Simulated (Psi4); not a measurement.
# A workflow on C3H11AlO (SMILES C[Al-](C)(C)[OH2+]), part 2 of 2

Psi4 1.11. Earlier steps stand in the parts before.

### Step 3. The harmonic vibrations at PBE0-D4/def2-SVP (density fitting) (run 2)

The input, job.py:

```python
import psi4

psi4.set_memory(1600000000)
psi4.set_num_threads(1)
psi4.set_output_file('psi4.out', False)

mol = psi4.geometry("""
C     -0.631890     0.724366    -1.717324
Al     0.081542    -0.142239    -0.081709
C      1.703725     0.655912     0.734876
C     -0.209120    -2.078241     0.140787
O     -1.274467     0.685172     1.233568
H     -0.576114     1.827790    -1.700211
H     -0.046407     0.407919    -2.599214
H     -1.677893     0.447293    -1.942473
H      1.869638     0.343082     1.781868
H      1.719997     1.760501     0.710905
H      2.604098     0.330507     0.183424
H     -0.010259    -2.423008     1.170060
H      0.464912    -2.654528    -0.517847
H     -1.236843    -2.386662    -0.117065
H     -0.825548     1.232400     1.891868
H     -1.895203     1.263428     0.770270
units angstrom
""")

psi4.set_options({
    't': 298.15,
    'rotational_symmetry_number': 1,
})

e = psi4.frequency("pbe0-d4/def2-SVP")
print(f'pbe0-d4/def2-SVP energy: {e:.10f} Eh')
for k in ('ZPVE', 'ENTHALPY', 'GIBBS FREE ENERGY'):
    print(f'{k}: {psi4.variable(k):.8f} Eh')
```

Command:

```
python job.py
```

psi4.out, shortened:

```text
[...]
  Running in c1 symmetry.
[...]
  Nuclear repulsion =  235.060084994720540
[...]
  Multiplicity = 1
[...]
  Nalpha       = 25
  Nbeta        = 25
[...]
    Number of basis functions: 129
[...]
   @DF-RKS iter   1:  -437.36772360671841   -3.92528e-01   9.09781e-03 DIIS/ADIIS
[...]
   @DF-RKS iter  10:  -438.07039902500003   -1.09878e-10   9.00488e-09 DIIS
[...]
  @DF-RKS Final Energy:  -438.07039902500003
   => Energetics <=
    Nuclear Repulsion Energy =            235.0486024568484140
    One-Electron Energy =               -1069.2488317447332520
    Two-Electron Energy =                 431.9620004636878434
    DFT Exchange-Correlation Energy =     -35.8232211359868842
    Empirical Dispersion Energy =          -0.0089490648160927
    VV10 Nonlocal Energy =                  0.0000000000000000
    Total Energy =                       -438.0703990250000288
[...]
  -Total Gradient:
     Atom            X                  Y                   Z
    ------   -----------------  -----------------  -----------------
       1        0.000014539506    -0.000003627578     0.000030007058
       2        0.000030941857    -0.000053685257    -0.000101847765
       3       -0.000048702072     0.000005270561     0.000011283308
       4        0.000006971937     0.000021434972    -0.000001193273
       5       -0.000111063362    -0.000911486148    -0.000287345178
       6       -0.000007438326     0.000002750804    -0.000006311302
       7        0.000003899155    -0.000000986122    -0.000007558782
       8       -0.000003850459     0.000000944425    -0.000000132548
       9        0.000006401740     0.000000976853     0.000004073259
      10        0.000012022652     0.000004121844     0.000006933767
      11       -0.000000696813    -0.000004257599    -0.000008036122
      12        0.000000239202    -0.000005881319     0.000001049347
[...]
  ==> Harmonic Vibrational Analysis <==
[...]
  Freq [cm^-1]                 15.7405i            94.1890             105.8240
[...]
  Freq [cm^-1]                 108.8847            109.0968            132.4952
[...]
  Freq [cm^-1]                1605.6452           3020.8735           3021.7791
[...]
  Freq [cm^-1]                3031.0107           3112.7496           3113.1917
[...]
  Freq [cm^-1]                3114.9415           3115.8777           3122.7132
[...]
  Freq [cm^-1]                3131.3613           3826.5142           3924.3072
[...]
```

The script printed:

```text
Warning: thermodynamics relations excluded imaginary frequencies: ['15.7405i']
Warning: used thermodynamics relations inappropriate for low-frequency modes: ['94.1890' '105.8240' '108.8847' '109.0968' '132.4952' '171.1969'
 '175.0862' '178.7135' '354.6425' '426.4149' '483.7968' '521.1043'
 '559.5067' '582.0220' '599.5592']
pbe0-d4/def2-SVP energy: -438.0704016858 Eh
ZPVE: 0.13095311 Eh
ENTHALPY: -437.92803916 Eh
GIBBS FREE ENERGY: -437.97395212 Eh
```

It took 30 min on 1 thread of AMD EPYC 7R43 (Zen 3), shared host; peak memory 1.3 GiB.

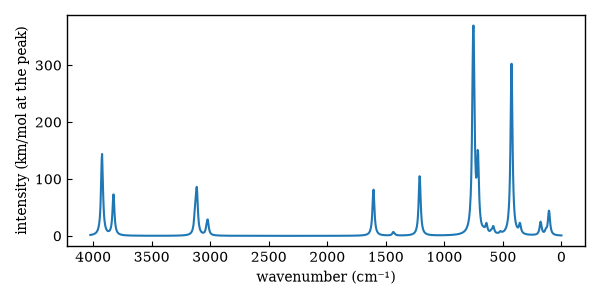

Harmonic infrared spectrum, unscaled, lines broadened by 10 cm⁻¹.

### Step 4. Summary of results

The summary covers parts 1 to 2.

| quantity | value |
| --- | --- |
| run 1, PBE0-D4/def2-SVP: total energy at the end | -438.07040 Eh |
| run 1, PBE0-D4/def2-SVP: dipole moment | 4.17 D |
| run 1, PBE0-D4/def2-SVP: HOMO energy | -6.81 eV |
| run 1, PBE0-D4/def2-SVP: LUMO energy | 0.18 eV |
| run 1, PBE0-D4/def2-SVP: HOMO–LUMO gap | 6.99 eV |
| run 1, PBE0-D4/def2-SVP: dispersion energy | -23.50 kJ/mol |
| run 2, PBE0-D4/def2-SVP: lowest harmonic wavenumber | 16i cm⁻¹ (imaginary) |
| run 2, PBE0-D4/def2-SVP: highest harmonic wavenumber | 3924 cm⁻¹ |

What this shows: The optimisation (run 1, PBE0-D4/def2-SVP) took 6 steps and changed the energy by -0.013 eV. 1 mode is imaginary (lowest 16i cm⁻¹); so small a value may be numerical noise or a very soft motion.
